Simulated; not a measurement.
# Where S sits on V(110)

S atoms on one face of a V(110) slab of four planes, one for every four atoms of the outermost plane. The atoms were relaxed with PBEsol. Deeper planes are drawn paler.

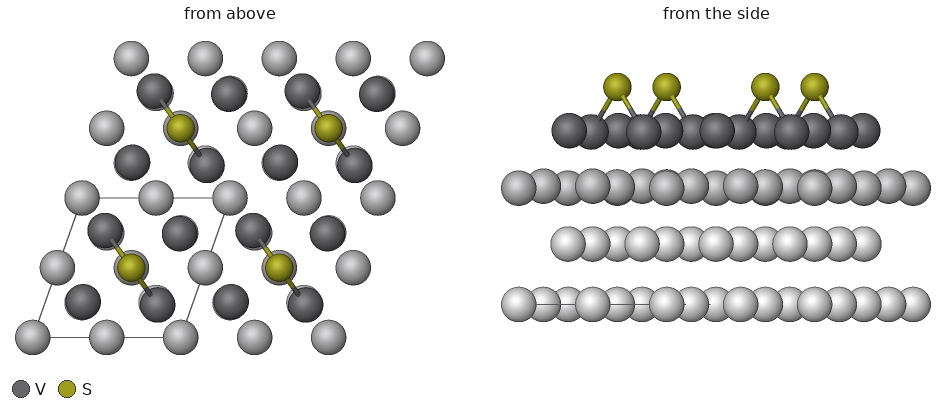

Each S sits on a bridge between two atoms, 1.57 Å above the outermost plane of V, with S–V distances of 2.27 Å. Whether another site would be lower in energy isn't told by this run.

The run (relaxation of atoms and DOS, PBEsol, V16S, 17 atoms, k-mesh 6×6×1, cutoff 420 eV) took 5.5 min on 4 threads of Arm Neoverse V1, shared host.
